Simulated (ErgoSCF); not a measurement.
**UHF/STO-3G run of TeF2 (SMILES F[Te]F)**

What is the energy difference between two shapes of TeF2 at UHF/STO-3G? 

Program for the calculation: ErgoSCF 3.8.

6 further runs of the same task are left out: 2 that didn't finish, 4 set aside as unsound or not needed.

**1. The structure to begin with**

TeF2 has 3 atoms, charge 0, and is taken as a singlet. As SMILES, `F[Te]F`. The shape comes from GFN2-xTB, which is rough for such elements, and wasn't checked as a minimum.

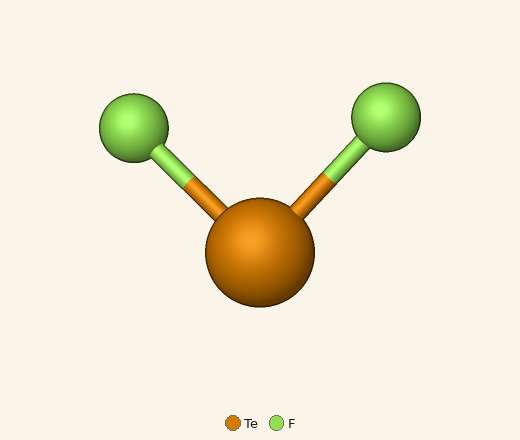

Viewed from a chosen angle; tellurium orange, fluorine green.

**2. A single-point energy at UHF/STO-3G**

Contents of run.inp:

```
set_nthreads(1)
molecule_inline
Te     0.00933525    -0.01525009    -1.73839686
F      2.61806437    -0.03307021     0.88399498
F     -2.62739961     0.04833919     0.85438298
EOF
scf.starting_guess_disturbance = 0.02
scf.output_mulliken_pop = 1
scf.use_diagonalization = 1
scf.force_unrestricted = 1
basis = "STO-3G"
scf.max_number_of_iterations = 100
tmpdir = "."
run "HF"
```

The basis set STO-3G is read from a file made from the Basis Set Exchange's data (not shown).

On the command line:

```sh
$ ergo run.inp
```

The log of the run:

```text
[...]
INSC SCF_general constructor, number of basis functions: 37
[...]
INSC Energy   1 =      -7219.29972162049
[...]
INDE E_LUMO =          0.21995580878
[...]
INSC Energy  20 =      -6743.12204236197  ( diff     -0.000000000023647 )
[...]
RESC CONVERGED after  20 iterations.
RESC FINAL ENERGY:      -6743.12204236197
RESC FINAL <S2> =          0.00000000003
[...]
INSC SCF: dipole_moment_x [atomic units] =       0.00129746
INSC SCF: dipole_moment_y [atomic units] =      -0.00214614
INSC SCF: dipole_moment_z [atomic units] =      -0.24457053
[...]
```

Run time: 24 s. Hardware: 1 thread of Intel Xeon at 2.50GHz (Skylake/Cascade Lake), shared host; peak memory 0.35 GiB.

**3. The distorted shape**

Contents of ergo.in:

```
# single point, F2Te
set_nthreads("env")
molecule_inline
Te    -0.03972393    -0.10819816    -1.63241535
F      2.62794008    -0.00747009     0.79082015
F     -2.55389305     0.04556697     0.85353638
EOF
scf.starting_guess_disturbance = 0.02
scf.max_number_of_iterations = 100
scf.use_diagonalization = 1
scf.force_unrestricted = 1
scf.output_mulliken_pop = 1
basis = "STO-3G"
tmpdir = "."
run "HF"
```

The basis set STO-3G is read from a file made from the Basis Set Exchange's data (not shown).

On the command line:

```sh
$ ergo ergo.in
```

The log of the run:

```text
[...]
INSC SCF_general constructor, number of basis functions: 37
[...]
INSC Energy   1 =      -7219.50445164806
[...]
INDE E_LUMO =          0.24427793382
[...]
INSC Energy  17 =      -6743.11761048906  ( diff     -0.000000000040018 )
[...]
RESC CONVERGED after  17 iterations.
RESC FINAL ENERGY:      -6743.11761048906
RESC FINAL <S2> =          0.00000000006
[...]
INSC SCF: dipole_moment_x [atomic units] =      -0.01057947
INSC SCF: dipole_moment_y [atomic units] =      -0.01252215
INSC SCF: dipole_moment_z [atomic units] =      -0.24211292
[...]
```

Run time: 21 s. Hardware: 1 thread of Intel Xeon at 2.50GHz (Skylake/Cascade Lake), shared host; peak memory 0.35 GiB.

**4. Outcome**

At UHF/STO-3G:

| quantity | value |
| --- | --- |
| first shape: total energy | -6743.12204 Eh |
| first shape: dipole moment | 0.62 D |
| distorted shape: total energy | -6743.11761 Eh |
| distorted shape: dipole moment | 0.62 D |
| energy change with the atoms displaced | 0.121 eV |

In words: With the atoms displaced the energy rises by 0.12 eV (11.6 kJ/mol). The first shape isn't relaxed at this level, so the change isn't measured from a minimum. The minimal basis adds a large error of its own. Mulliken charges (first shape) run from -0.22 on F3 to +0.45 on Te1. Relativity is left out (first shape) although the molecule holds a heavy atom. Relativity is left out (distorted shape) although the molecule holds a heavy atom.
